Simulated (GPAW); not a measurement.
# Polarising ZrGe2P4 monolayer with a field along the normal

The dipole of the cell at several fields, atoms fixed. What does the strongest field give, and what length does the slope stand for?

Set-up. GPAW 26.7.0, plane waves (400 eV), PAW setups, PBE, 9×9 mesh, a dipole layer in the vacuum; geometry relaxed without an applied field with GPAW. The cell's area is 12.09 Å², and e/ε0 = 180.95 V Å.

Results, with one row withheld:

| field (V/Å) | dipole (e Å) |
| --- | --- |
| −0.2 | −0.1567 |
| −0.1 | −0.0784 |
| −0.05 | −0.0392 |
| 0.05 | 0.0392 |
| 0.1 | 0.0784 |
| 0.2 | 0.1567 |
| 0.3 | ? |

Q: What is the dipole at 0.3 V/Å?

Worked answer. A line through the 6 points has the slope α = 0.784 e Å per V/Å and the intercept p₀ = 0.0000 e Å (r.m.s. residual 2.8e−05). At 0.3 V/Å it gives p = 0.0000 + 0.784 × 0.3 = 0.2351 e Å; the run gives 0.2351 e Å, so the response stays linear to 0.0 % of the induced part. Dividing by ε0 and the area: α/(ε0 A) = 0.784 × 180.95 / 12.09 = 11.73 Å, against 9.75 Å between the outer nuclei.

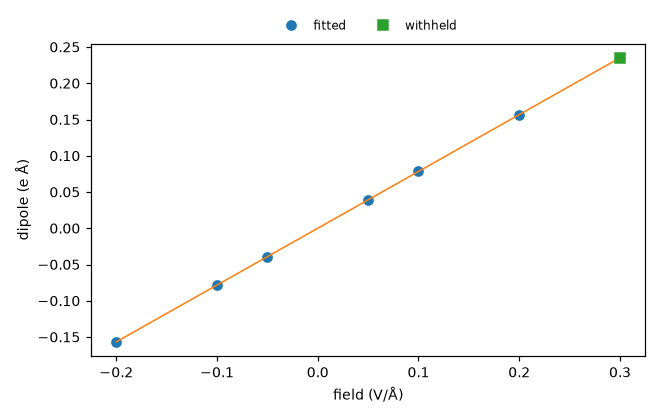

The line and the withheld run.

**Limits.** This is the electronic response alone; ions that move would add to it in polar layers. No run was spin-polarised, so magnetic states weren't tested.

Wall times in the study that this comes from, which may hold more runs than are used here (GPAW, PBE, ZrGe2P4, 7 atoms, k-mesh 9×9), all on 1 thread of AMD EPYC 9R45 (Zen 5), shared host:

| run | cutoff | runs | wall time |
| --- | --- | --- | --- |
| relaxation | 600 eV | 1 | 7.2 min |
| whole script | 400 eV | 8 | 30 s to 2.1 min each |
